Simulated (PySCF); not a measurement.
```xyz
16
charge 0, multiplicity 1
F    -1.2869   -0.9043    1.6038
C    -1.6765   -0.1895    0.5390
F    -2.2041    0.9454    1.0259
F    -2.7004   -0.8633   -0.0111
C    -0.5660    0.0580   -0.4759
C     0.5313   -1.0244   -0.4484
C     1.7380   -0.2617    0.1181
O     1.5776    1.0607   -0.3396
C     0.2165    1.3672   -0.1891
H    -1.0548    0.1026   -1.4509
H     0.2689   -1.8823    0.1650
H     0.7403   -1.3659   -1.4608
H     2.6972   -0.6256   -0.2458
H     1.7271   -0.2901    1.2180
H     0.0136    1.7180    0.8323
H    -0.0294    2.1640   -0.8917
```

Geometry: an image of a reaction path computed with GFN2-xTB, not a minimum.

Describe the molecule in this file.

The molecule is C5H7F3O. SMILES: `FC(F)(F)[C@@H]1CCOC1`. Independent rings (smallest set): 1 of 5 members. Among its groups: ether, C–F bond. Coordination: 5 C tetrahedral; 1 O bent.

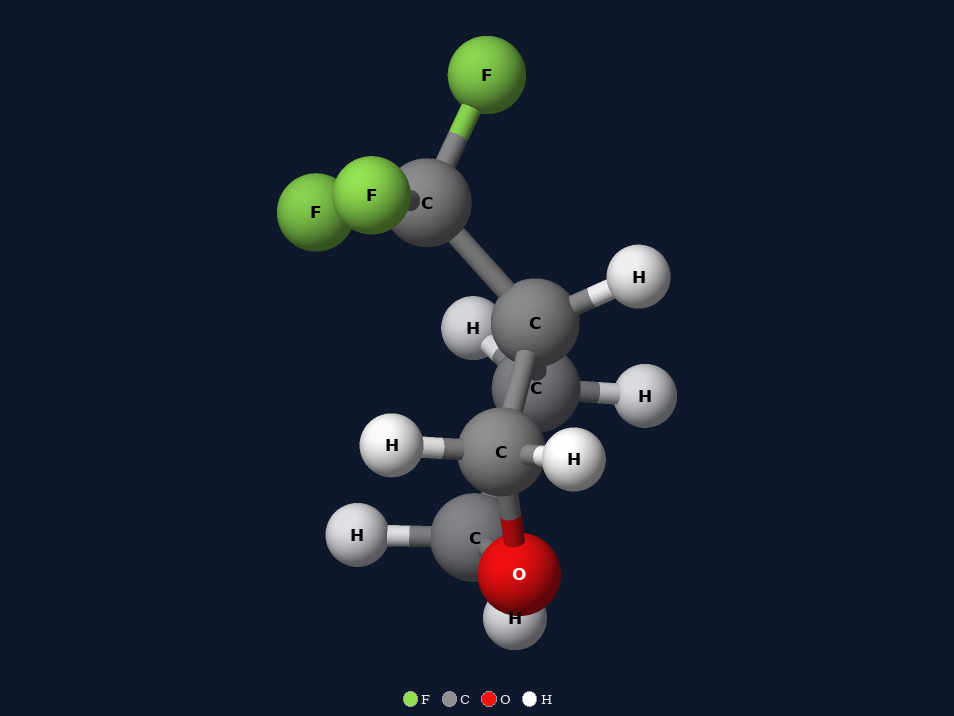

The PBE0/pcSseg-1 NMR shielding run behind this (16 atoms in its input) took 61 s of wall time on one thread of Intel Xeon at 2.5 GHz, with a peak memory of 0.86 GiB. The host was shared with other jobs, which can slow a run.
